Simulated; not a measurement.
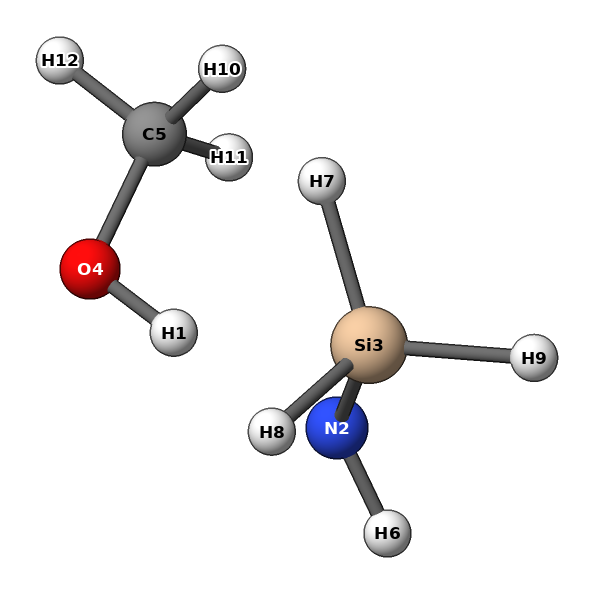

The questions are on Mulliken charges. Charge 0, doublet. The computed structure is the end point of a PBE0-D4/def2-TZVP optimisation. Method: UKS PBE0-D4/def2-TZVP.

> Which atom carries the highest charge (most positive or least negative)?

H1 (0.33 e).

> And the lowest?

O4 (−0.47 e).

List the Mulliken charges.

```
atom  value (e)
  H1       0.33
  N2      −0.45
 Si3       0.25
  O4      −0.47
  C5      −0.19
  H6       0.24
  H7       0.00
  H8       0.00
  H9      −0.01
 H10       0.09
 H11       0.10
 H12       0.12
```

Mulliken values depend strongly on the basis set and can even reverse the polarity of a bond.

Time and hardware: the PBE0-D4/def2-TZVP vibrational analysis behind this (12 atoms in its input) needed 32 s of wall time on 8 threads of AMD EPYC 9R45. The host was shared, so the time is rough. The program was a development build.
